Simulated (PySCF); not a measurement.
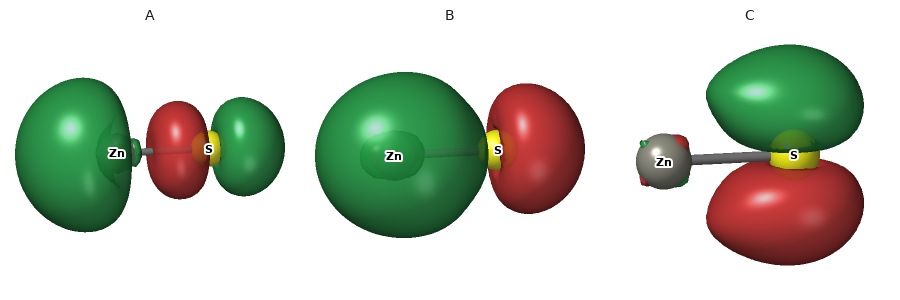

The picture shows: ZnS. Three frontier orbitals, each drawn at the value that holds 80 % of its norm (green and red are the two phases), in no order; of a degenerate pair one member is drawn.

Theory: PBE0/x2c-SVPall, spin-free X2C-1e, Gaussian nucleus, at a bond length of 2.061 Å in PySCF 2.14.0.

Question: Name the orbitals and rank them from lowest to highest energy.

Answer: Orbital B: σ, occupied, −8.61 eV; shared between the atoms (Zn 50 %, S 50 %).
Orbital C: π, occupied, −6.02 eV; mainly on S (90 %).
Orbital A: σ, empty, −3.83 eV; shared between the atoms (Zn 65 %, S 35 %).
